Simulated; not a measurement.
# Lattice dynamics of HgTe (model cell, started as NiAs type), part 2 of 2

Wanted: phonon frequencies of HgTe (model cell, started as NiAs type) and what follows from them.

DFT PBE, scalar-relativistic, plane waves, PAW.

So far. Step 3 (Relaxing to small forces for the phonons): The forces vanish by symmetry and the pressure is -0.003 GPa, within the tolerances set. The cell now holds 29.40 Å³/atom. The relaxed cell has a = 4.265, c = 7.467 Å (conventional setting).

The structure was built from a prototype and need not be the compound's stable phase.

### Step 4. Modes at Γ

The zone centre comes first: it holds the modes that light can see, as far as symmetry allows. No field response is asked, since the mesh shows no gap.

input.yaml

```yaml
crystal:
  lattice:
    - [4.2647185345, 2.7785e-06, 0.0]
    - [-2.1323616735, 3.6933532016, 0.0]
    - [0.0, 0.0, 7.4670364397]
  atoms:
    - { symbol: Hg, position: [0.0, 0.0, 0.0] }
    - { symbol: Hg, position: [0.0, 0.0, 0.5] }
    - { symbol: Te, position: [0.3333333333, 0.6666666667, 0.25] }
    - { symbol: Te, position: [0.6666666667, 0.3333333333, 0.75] }
kpoints:
  mp_grid: { grid: [10, 10, 6] }
hamiltonian:
  xc: pbe
scf:
  occupations: { method: methfessel_paxton, width: 0.15 }
output:
  eigenvalues: true
phonons:
  method: dfpt
```

Launch:

```sh
dft run input.yaml --threads 4 --pin off --max-ram 7168MiB --backend cpu --events-out ev --progress --plain --runs-dir out
```

Numbers of over 12 decimals in the logs are rounded to 6 here.

The program printed:

```text
[...]
Crystal: 4 atoms, lattice volume = 117.614 Å³
Basis set: ecut = 420 eV, 2299 PW (Γ), exchange–correlation on 60×60×100 points (8 copies of the dense FFT grid, shifted against one another)
Bands: 44, of which v1, the nominal top of the filled ones, is band 36 counted from 1 (35 counted from 0)
Symmetry: 24 space group operations
k-points: 172 of 600 (irreducible under 2 space group operations, time reversal used)
[...]
SCF iter   1: F=—  HF=-41586.689501 eV  |F-HF|=—  |Δ(HF+E_count)|=         —  Δρ=1.43e-3  dr2=2.80e-3  ethr=1.77e-3  ⟨swp⟩=7.8  Hψ=29938  notcnv=0  defer=41
[...]
SCF iter   8: F=-41586.690016 eV  HF=-41586.690016 eV  |F-HF|=1.46e-11  |Δ(HF+E_count)|=  1.31e-10  S|Δr|=    0.00e0  Δρ=6.66e-8  dr2=2.25e-12  ethr=1.00e-12  ⟨swp⟩=12.1  Hψ=43804  notcnv=0
SCF 1 converged in 8 iterations: F = -41586.690016 eV  dr2 = 2.25e-12
[...]
DFPT response loops at Γ: preconditioner auto → Kerker (q_TF=auto, 2.514 Å⁻¹) (partly filled bands, converged f_vac=0.042); β = 1.00, the filter's whole step (`scf.mixing.beta` (0.50) is not read by the response loops under this deck's `scf.mixing.preconditioner`; to damp them name `kerker` or `kerker_dos`, under which they read `scf.mixing.beta`, and type it under 1.00, their step now; both keys bind the ground state too); Broyden in place of MSR1
SCF converged after 8 iterations
[...]
Free energy (F): -41586.690016 eV
[...]
Internal energy: -41586.689625 eV  (E = F + TS)
E sigma→0 (E₀):  -41586.689918 eV
Entropy (-TS):   -0.000391 eV (-0.098 meV/atom)
Fermi energy:    10.472399 eV
[...]
--- Band table (eV; the first three rows and the last of 172) ---
  k-point 0: bands = [... 32 lower, 9.4647, 9.9701, 9.9701, 10.8690, 10.8690, 13.3596, 14.8920, 15.6485, ... 4 higher]
  k-point 1: bands = [... 32 lower, 10.0331, 10.0331, 10.4190, 10.8121, 10.8121, 13.2736, 14.8987, 15.6707, ... 4 higher]
  k-point 2: bands = [... 32 lower, 10.2035, 10.2035, 10.6537, 10.6537, 11.4337, 12.9350, 15.0571, 15.7520, ... 4 higher]
  k-point 171: bands = [... 32 lower, 7.6966, 8.3482, 8.8525, 9.5514, 10.4335, 12.8638, 14.4788, 15.6124, ... 4 higher]
--- Phonons (Γ-DFPT): 4 representative perturbations + reference, on 172 of 600 k-points (Σ response iterations 12) ---
  k mesh reduced under 2 symmetry operations, with k and −k counted as one. Each operation leaves every solved perturbation unchanged. A smaller set is not used because it would not reduce the number of displacements times k-points to solve
  ASR residual: 4.006e-4 → 0.000e0 eV/Å²; symmetrization residual: 2.026e-4 eV/Å²
  ASR residual per site (eV/Å²): 2.72e-4 2.72e-4 4.01e-4 4.01e-4
  Γ frequencies (cm⁻¹): 0.00 0.00 0.00 28.94 28.94 47.82 47.82 67.69 77.08 77.08 83.51 86.00
  non-analytic LO–TO correction: not included (Born effective charges unavailable; polar crystals: no LO–TO splitting at Γ)
```

Run time: 33 s. Hardware: 4 threads of AMD EPYC 9R45, shared host; peak memory 2.5 GiB.

Numbers from this step:

| Property | Result |
| --- | --- |
| sum-rule residual before enforcement | 4.01e-4 eV/Å² |
| point group | 6/mmm |
| highest optical mode at the zone centre (no LO-TO term) | 86 cm⁻¹ |
| lowest optical zone-centre mode | 28.94 cm⁻¹ |

Patterns of degenerate modes are one choice out of their space. The modes at Γ (shares of kinetic energy by element, %):

```csv
mode,frequency (cm⁻¹),symmetry,Hg %,Te %
1,0.0,acoustic,61,39
2,0.0,acoustic,61,39
3,0.0,acoustic,61,39
4,28.9,E2g,0,100
5,28.9,E2g,0,100
6,47.8,E2u,100,0
7,47.8,E2u,100,0
8,67.7,A2u,39,61
9,77.1,E1u,39,61
10,77.1,E1u,39,61
11,83.5,B2u,100,0
12,86.0,B1g,0,100
```

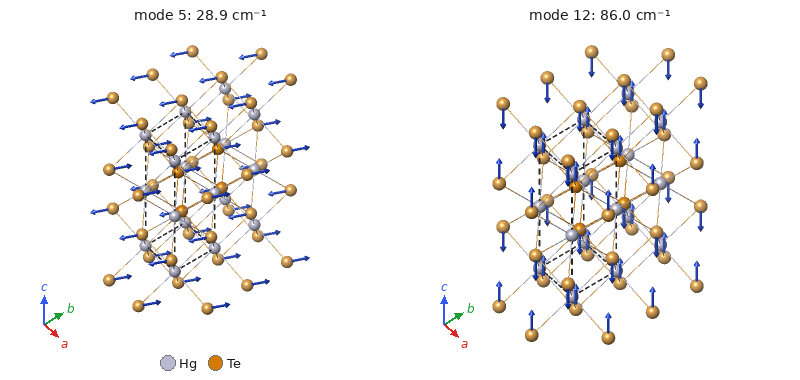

Displacement patterns of modes 5 and 12 at Γ; arrows are exaggerated. 1×2×1 cells are drawn. Some periodic images of atoms are drawn too.

Before it was imposed, the acoustic sum rule was missed by 4.0e-4 eV/Å². Small misses are needed for a sound result but don't prove that mesh and cutoff are converged. The lowest optical mode is real, 28.9 cm⁻¹.

### Step 5. Response at finite wavevector

The mesh has a single point along some directions, so zone-edge points there are not solved. Linear response on a 2×2×1 q mesh gives force constants as far as a supercell of that size would.

input.yaml, as its differences from that of step 4:

```diff
@@ -20 +20,9 @@
   method: dfpt
+  qmesh: [2, 2, 1]
+  temperatures: { t_max: 1000, t_step: 50 }
+  qpath:
+    path:
+      - [[0.0, 0.0, 0.0], [0.5, 0.0, 0.0], [0.33333333, 0.33333333, 0.0], [0.0, 0.0, 0.0], [0.0, 0.0, 0.5], [0.5, 0.0, 0.5], [0.33333333, 0.33333333, 0.5], [0.0, 0.0, 0.5]]
+      - [[0.5, 0.0, 0.5], [0.5, 0.0, 0.0]]
+      - [[0.33333333, 0.33333333, 0.5], [0.33333333, 0.33333333, 0.0]]
+    npoints: 10
```

The program printed:

```text
[...]
Crystal: 4 atoms, lattice volume = 117.614 Å³
Basis set: ecut = 420 eV, 2299 PW (Γ), exchange–correlation on 60×60×100 points (8 copies of the dense FFT grid, shifted against one another)
Bands: 44, of which v1, the nominal top of the filled ones, is band 36 counted from 1 (35 counted from 0)
Symmetry: 24 space group operations
k-points: 56 of 600
[...]
SCF iter   1: F=—  HF=-41586.689508 eV  |F-HF|=—  |Δ(HF+E_count)|=         —  Δρ=1.43e-3  dr2=2.80e-3  ethr=1.77e-3  ⟨swp⟩=7.6  Hψ=9747  notcnv=0  defer=13
[...]
SCF iter   8: F=-41586.690016 eV  HF=-41586.690016 eV  |F-HF|=1.46e-11  |Δ(HF+E_count)|=  1.31e-10  S|Δr|=    0.00e0  Δρ=6.68e-8  dr2=2.26e-12  ethr=1.00e-12  ⟨swp⟩=12.0  Hψ=14127  notcnv=0
SCF 1 converged in 8 iterations: F = -41586.690016 eV  dr2 = 2.26e-12
[...]
phonons: the bands overlap, so this run is a metal and interpolates without the dipole-dipole term. If the crystal is really an insulator or semiconductor, its LO-TO splitting is missing
NSCF: frozen V_eff on 56 k-points
WARN: eigensolver did not converge (k=20): 1 band(s) unlocked after 20 sweeps at ethr=2.84e-12 eV (storage-precision floor; scheduled 1.00e-12 eV) (lowest unlocked band 43, counted from 0; max residual 7.52e-6 eV among the unlocked bands, 7.52e-6 eV over every band; other slots of this pass that fall short are told together in one closing line; warning suppressed until the next SCF loop or pass starts)
[...]
DFPT response loops at q = (0, 0, 0) (fractional): preconditioner auto → Kerker (q_TF=auto, 2.514 Å⁻¹) (partly filled bands, converged f_vac=0.042); β = 1.00, the filter's whole step (`scf.mixing.beta` (0.50) is not read by the response loops under this deck's `scf.mixing.preconditioner`; to damp them name `kerker` or `kerker_dos`, under which they read `scf.mixing.beta`, and type it under 1.00, their step now; both keys bind the ground state too); Broyden in place of MSR1
[...]
SCF converged after 8 iterations
[...]
Free energy (F): -41586.690016 eV
[...]
Internal energy: -41586.689625 eV  (E = F + TS)
E sigma→0 (E₀):  -41586.689918 eV
Entropy (-TS):   -0.000391 eV (-0.098 meV/atom)
Fermi energy:    10.472399 eV
[...]
--- Band table (eV; the first three rows and the last of 56) ---
  k-point 0: bands = [... 32 lower, 9.4647, 9.9701, 9.9701, 10.8690, 10.8690, 13.3596, 14.8920, 15.6485, ... 4 higher]
  k-point 1: bands = [... 32 lower, 10.0331, 10.0331, 10.4190, 10.8121, 10.8121, 13.2736, 14.8987, 15.6707, ... 4 higher]
  k-point 2: bands = [... 32 lower, 10.2035, 10.2035, 10.6537, 10.6537, 11.4337, 12.9350, 15.0571, 15.7520, ... 4 higher]
  k-point 55: bands = [... 32 lower, 7.4342, 7.4342, 10.1438, 10.1438, 11.4164, 11.4164, 13.6581, 13.6581, ... 4 higher]
--- Phonons (Γ-DFPT): 4 representative perturbations + reference (Σ response iterations 12) ---
  ASR residual: 3.690e-4 → 0.000e0 eV/Å²; symmetrization residual: 4.967e-5 eV/Å²
  ASR residual per site (eV/Å²): 2.68e-4 2.68e-4 3.69e-4 3.69e-4
[...]
--- Phonons (arbitrary-q DFPT): 2 irreducible q on the 2×2×1 mesh ---
  q = [0.0000, 0.0000, 0.0000] (star 1, of the zone-centre solve; hermiticity 3.08e-5, symmetrization 1.40e-6): -0.00 0.00 0.00 28.94 28.94 47.82 47.82 67.69 77.08 77.08 83.51 86.00
  q = [0.0000, -0.5000, 0.0000] (star 3, 6 solved perturbations in 1320 linear systems a pass and spin channel, the states on 304 of 600 k-point pairs; hermiticity 1.82e-5, symmetrization 1.42e-6): -31.77 20.90 32.81 34.02 40.41 53.04 53.66 75.71 89.18 91.59 97.44 112.28
  sum rule: each row above includes the acoustic sum rule's correction from the zone centre's row sums; it moved no ω² by more than (0.89 cm⁻¹)²
  mesh force constants: q→R imaginary residual 2.45e-17; ASR residual 3.690e-4 → 0.000e0 eV/Å²; symmetrization residual 2.665e-15 eV/Å²
  interpolated dispersion: 93 rows × 12 modes
  density of states and harmonic sums: on the 18×18×9 q-mesh, interpolated from the force constants of a 2×2×1 supercell (no non-analytic term)
  largest difference from the sums on the solved wave vectors: F 2.62e-1 eV, S 3.48e-4 and C_V 8.57e-5 eV/K
  zero-point energy: 0.043020 eV/cell   skipped modes (ω ≤ 0): 106, of them read as no rigid motion or as one in doubt: 103 (5.072e-1 modes/cell left out, lowest -31.77 cm⁻¹)   left out of the sums: 4.24e-2 of the cell's modes: C_V's classical limit lies that fraction below 3 k_B per atom; for a crystal, a wire or a layer, F and S can be off by more, and a phonons.interpolated_qmesh denser along its periods is the remedy for the sampling
```

Wall time 90 s (4 threads); peak memory 3.4 GiB.

Numbers from this step:

| Property | Result |
| --- | --- |
| sum-rule residual before enforcement | 3.69e-4 eV/Å² |
| lowest mode on the q mesh (acoustic modes at Γ apart) | -31.77 cm⁻¹ |
| highest frequency at a solved wavevector (no LO-TO term at Γ) | 112.3 cm⁻¹ |

Frequencies (cm⁻¹) solved at each irreducible wavevector; negative means imaginary. Frequencies by wavevector, by row:

```csv
q in reciprocal lattice units,star,mode 1,mode 2,mode 3,mode 4,mode 10,mode 11,mode 12
0 0 0,1,0,0,0,28.9,77.1,83.5,86
0 -0.5 0,3,-31.8,20.9,32.8,34,91.6,97.4,112.3
```

Symmetry leaves 2 wavevectors to solve. The lowest mode among them, the acoustic zeros apart, lies at q = (0, -0.5, 0) and is imaginary, 31.8i cm⁻¹, so the energy falls along it.

### Step 6. Isotope substitution

An isotope changes the mass and not the force constants, so no new electronic calculation is needed; the shifts show which modes move this element.

The same force constants with the mass of Te changed from 127.600 to 129.906 u (phonopy, no LO-TO term). Both lists are sorted by frequency; levels can cross, so a row need not hold one and the same mode. Modes under 3 cm⁻¹ are left out. Isotope shifts, by row:

```csv
q,rank,natural mass (cm⁻¹),changed mass (cm⁻¹)
0 0 0,4,28.94,28.68
0 0 0,5,28.94,28.68
0 0 0,6,47.82,47.82
0 0 0,7,47.82,47.82
0 0 0,8,67.69,67.32
0 0 0,9,77.08,76.66
0 0 0,10,77.08,76.66
0 0 0,11,83.51,83.51
0 0 0,12,86,85.23
0 -0.5 0,1,-31.77,-31.49
0 -0.5 0,2,20.9,20.86
0 -0.5 0,3,32.81,32.77
0 -0.5 0,4,34.02,33.72
0 -0.5 0,5,40.41,40.33
0 -0.5 0,6,53.04,53.04
0 -0.5 0,7,53.66,53.66
0 -0.5 0,8,75.71,75.69
0 -0.5 0,9,89.18,88.56
0 -0.5 0,10,91.59,90.77
0 -0.5 0,11,97.44,96.69
0 -0.5 0,12,112.3,111.5
```

A mode of this element alone would shift by -0.89 %. The highest zone-centre frequency without the field goes from 86.0 to 85.2 cm⁻¹ (-0.9 %). The product of the frequency ratios over all optical modes at Γ is 0.957; the product rule, (m/m′)^(3k/2) (M′/M)^(3/2) with k = 2 such atoms and M the mass of the cell, gives 0.958.

### Step 7. Summary of results

```
space group after relaxation (within 0.01 Å)            : P6_3/mmc
volume per atom                                         : 29.4 Å³
electronic character                                    : no gap on this mesh
highest optical mode at the zone centre (no LO-TO term) : 86.0 cm⁻¹
lowest optical zone-centre mode                         : 28.9 cm⁻¹
lowest mode on the q mesh (acoustic modes at Γ apart)   : -31.8 cm⁻¹
imaginary modes on the 2×2×1 q mesh                     : yes
```

**Reading.** Modes are clearly imaginary (beyond 10i cm⁻¹) at 1 of the 2 irreducible wavevectors, most at q = (0, -0.5, 0) (31.8i cm⁻¹), so this structure is not a minimum of the energy. The optical modes at Γ span 29 to 86 cm⁻¹. The highest mode in this list at Γ, 86.0 cm⁻¹, is mostly motion of Te (100 % of the kinetic energy). The q mesh is too sparse to interpolate, so only the solved wavevectors are given. With no gap, or one that is small against the smearing, the frequencies hang on the k mesh and the smearing, most of all near Kohn anomalies. Spin-orbit coupling is left out, which can matter for the heavy elements here. A phonon run warned that its eigensolver left some bands unconverged in a pass. The starting cell was built on a prototype and not taken from a measurement, so the phase need not exist. These are harmonic frequencies at zero temperature: anharmonic shifts, linewidths and thermal expansion are left out.

[Logs are printed without paths, hosts, clocks, repeated set-up lines and the standing remarks that a program may print on its own settings, such as how far it seeks lower states.]

[Hosts, paths, dates, database ids (printed as entryN), source tags and the programs' standing remarks are cut or masked in the printed files.]
